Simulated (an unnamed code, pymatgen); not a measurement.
## Indexing a powder pattern

A single-phase powder gives the lines below with neutrons of λ = 1 Å. It contains Mo and Ga. Its calculated density is 8.21 g/cm³.

Calculated pattern (pymatgen): kinematic powder neutron diffraction, constant wavelength, bound coherent scattering lengths of natural elements, Lorentz factor 1/(sin² θ cos θ), nuclear scattering alone, isotropic B of 1.02 Å² (Mo) and 1.07 Å² (Ga). Listed are lines of intensity 0.1 or more between 1° and 50°.

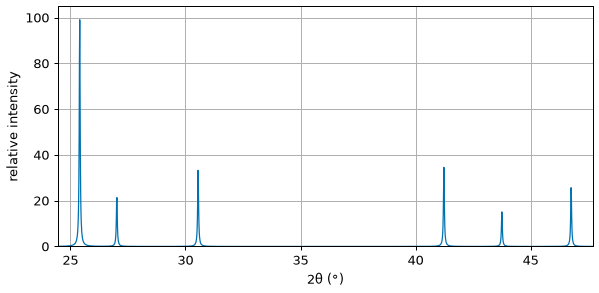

```
2θ (°)   d (Å)      I
25.404  2.2740  100.0
27.017  2.1405   21.9
30.550  1.8979   33.7
41.231  1.4201   34.6
43.750  1.3420   15.1
46.761  1.2600   25.9
```

Find the lattice, the cell and the symmetry.

The lines index on tetragonal axes, where 1/d² = (h² + k²)/a² + l²/c². Least squares over the listed lines gives 1/a² = 0.069408 and 1/c² = 0.013641 Å⁻².

```
2θ (°)  1/d² obs  hkl  1/d² calc
25.404   0.19339  112    0.19338
27.017   0.21826  004    0.21826
30.550   0.27763  200    0.27763
41.231   0.49588  204    0.49589
43.750   0.55527  220    0.55527
46.761   0.62991  116    0.62990
```

Cell: a = 3.7957 Å, c = 8.5619 Å; volume 123.4 Å³.

A caution: the listed lines alone also index on a primitive cell 4 times smaller. The lines that need the cell above are too weak to be listed or lie outside the range, so it follows only from the chemistry or from better data.

In the true cell: All indices obey h+k+l=2n, so the lattice is body-centred (I). The space group sets no further condition on zones or rows. Absences alone leave I4, I-4, I4/m, I422, I4mm, I-4m2, I-42m and I4/mmm; intensities must choose among them. The listed lines don't settle it: they also obey conditions that the true group lacks (for one, 0kl: l=2n; hk0: k=2n; hhl: 2h+l=4n), since the lines that break them are weak, overlapped or out of range. Groups such as I4_1/acd, I4_1cd, I4_1/amd, I4_1md, I-42d, I4cm, I-4c2 and I4/mcm, each with conditions of its own, can't be excluded from this list.

The cell's mass is ρV/1.6605 = 610 u, which 2 × Ga3Mo (305.11 u each) matches.

The structure behind the pattern is Ga3Mo in I4/mmm (no. 139):

| site | atom | x | y | z |
| --- | --- | --- | --- | --- |
| 2a | Mo | 0 | 0 | 0 |
| 4d | Ga | 1/2 | 0 | 1/4 |
| 2b | Ga | 1/2 | 1/2 | 0 |

The structure is made up (other elements in a known structure type) and was relaxed with DFT (PBE) in that symmetry; it need not be stable.

Run times and hardware (Ga3Mo), all on 4 threads of Arm Neoverse V2, shared host:

| program | run | level | atoms | k-mesh | cutoff | wall time |
| --- | --- | --- | --- | --- | --- | --- |
| pymatgen | neutron powder pattern | – | – | – | – | 1.3 s |
| unnamed code | cell relaxation | PBE | 4 | 10×10×10 | 420 eV | 15 s |

[Logs are printed without paths, hosts, clocks, repeated set-up lines and the standing remarks that a program may print on its own settings, such as how far it seeks lower states.]

[A formula made up here can match a known compound.]
